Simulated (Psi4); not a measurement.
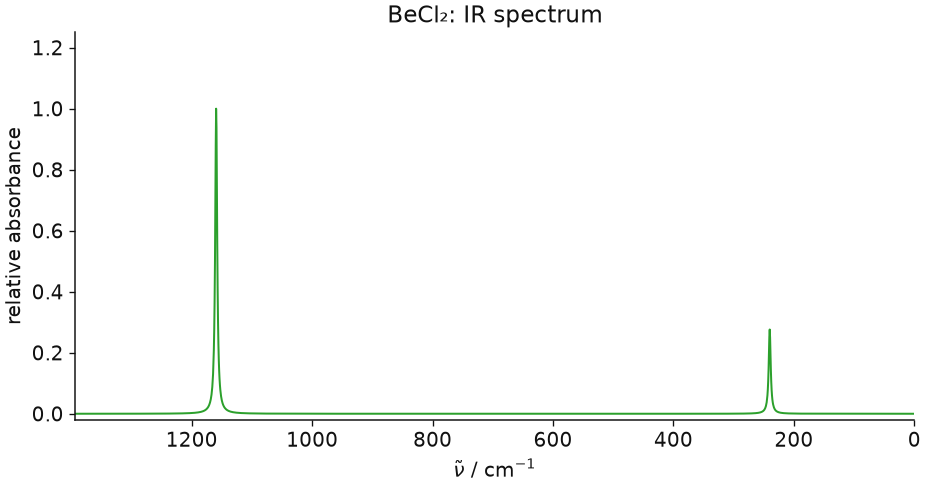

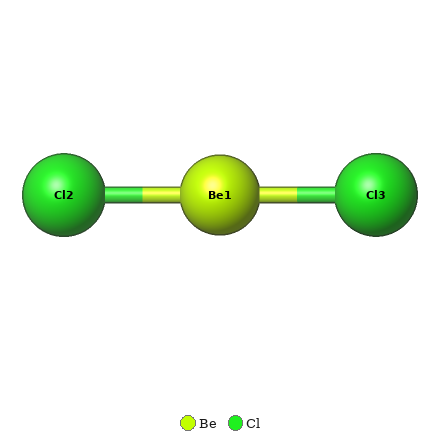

Infrared spectrum of BeCl₂, SMILES [Cl][Be][Cl], singlet. Unscaled harmonic wavenumbers and double-harmonic intensities, HF/6-31+G(d) in Psi4, at a geometry relaxed at this level, isolated molecule. Modes within 2 cm⁻¹ of each other count as one line, with their intensities summed. Lorentzian lines of 4 cm⁻¹ full width. Close modes add up in the curve.

> List the modes.

```csv
cm⁻¹,km/mol
240.1 (×2),149.1
411.8,0.0
1159.3,541.7
```

Caveats: double-zeta basis; Hartree-Fock puts harmonic wavenumbers well above measured bands, often by about a tenth and by far more where static correlation matters.

Timing: the Psi4 run behind this (3 atoms in its input) took 10 s (wall time) on one thread of Intel Xeon Platinum 8559C (Emerald Rapids). The host was shared, so the time is rough.
